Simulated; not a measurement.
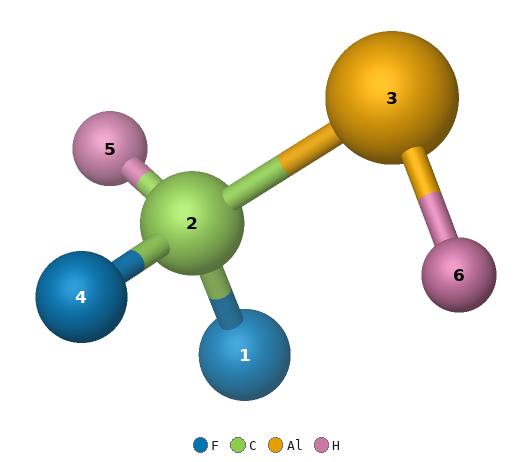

The atoms are numbered. State: charge −1, singlet. Computed geometry: PBE0-D4/def2-TZVPD optimisation. No frequency run is at hand to confirm it as a minimum.

Give these bond angles: F1–C2–F4, F1–C2–Al3, Al3–C2–H5, F1–C2–H5, C2–Al3–H6.

```csv
angle,degrees
F1–C2–F4,104.9
F1–C2–Al3,113.3
Al3–C2–H5,117.5
F1–C2–H5,103.7
C2–Al3–H6,92.0
```

Timing: the PBE0-D4/def2-TZVPD run behind this (6 atoms in its input) needed 21 s of wall time on 2 threads of Arm Neoverse V1. The host was shared, so the time is rough. The program was a development build.
